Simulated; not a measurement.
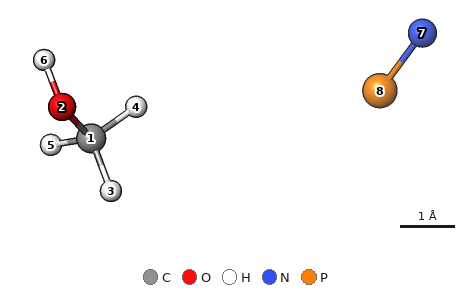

*The input geometry (ball-and-stick view, seen at a tilt; atoms are numbered from 1 in the order of the input).*

Bond lengths as drawn: C–H 1.09 to 1.10 Å, C–O 1.40 Å, H–O 0.96 Å and N–P 1.46 Å.

## Run report: CH₄NOP, single-point calculation

CH₄NOP, computed with CAM-B3LYP/pcseg-1, RKS, dispersion D3(BJ).

What the program printed
```
Functional definition: CAM-B3LYP
  name "CAM-B3LYP"
  parameter alpha = 0.19
  parameter beta = 0.46
  parameter omega = 0.33/bohr
  parameter ac = 0.81
  exchange = (1 - alpha - beta)*b88_x + beta*b88_x_sr(omega) + alpha*exact_x + beta*exact_x_lr(omega)
  correlation = (1 - ac)*vwn5_c + ac*lyp_c
801 factors; integrals over basis functions are off by at most 1.1e-3 eV
232 factors; integrals over basis functions are off by at most 2.3e-5 eV
mean field evaluation 1: about -13911.6867 eV, gradient 7.3e1 eV
mean field evaluation 2: about -13885.4766 eV, gradient 1.2e2 eV
mean field evaluation 4: about -13922.9453 eV, gradient 8.3e0 eV
mean field evaluation 8: about -13923.2102 eV, gradient 9.9e-1 eV
mean field evaluation 16: about -13923.2127 eV, gradient 3.0e-5 eV
mean field -13923.21270296 eV, -511.6686293413 hartree, gradient 3.0e-5 eV, S^2 0.000000; 0 other end points of the search recorded, 0 dependent functions left out
reference -13923.21284321 eV, -511.6686344952 hartree; 20, 20 occupied and 60, 60 virtual orbitals, 801 factors
Total energy: -13923.26749474 eV, -511.6706429020 hartree
```

This output came from the following input.

Input
```yaml
crystal:
  periodic: [false, false, false]
  atoms:
    - symbol: C
      position_ang: [-0.796030, 0.515580, 0.045190]
    - symbol: O
      position_ang: [-0.922690, 1.008480, 1.352430]
    - symbol: H
      position_ang: [-1.554540, -0.257130, -0.069860]
    - symbol: H
      position_ang: [0.194470, 0.068890, -0.125050]
    - symbol: H
      position_ang: [-0.965140, 1.296110, -0.704760]
    - symbol: H
      position_ang: [-0.263820, 1.695580, 1.498730]
    - symbol: N
      position_ang: [4.193000, -3.887250, -1.237330]
    - symbol: P
      position_ang: [3.141030, -3.480430, -2.162040]
basis:
  gaussian:
    orbitals: pcseg-1.json
hamiltonian:
  xc: {name: CAM-B3LYP}
  dispersion: d3bj
```

Run as:
```bash
dft run input.yaml --threads 1 --pin off --max-ram 2610MiB --events-out events.jsonl --progress --plain --runs-dir runs
```

Results in brief

```csv
quantity,value
outcome,converged
total energy,−511.670643 hartree
SCF energy,−511.668634 hartree
dispersion energy,−0.002008 hartree
basis functions,80
SCF solution under orbital rotations,stable
hardware,"1 thread of Intel Xeon @ 2.50GHz (Skylake/Cascade Lake), 189 GiB of memory available, shared host"
wall time,4.5 s
peak memory,0.15 GiB
```
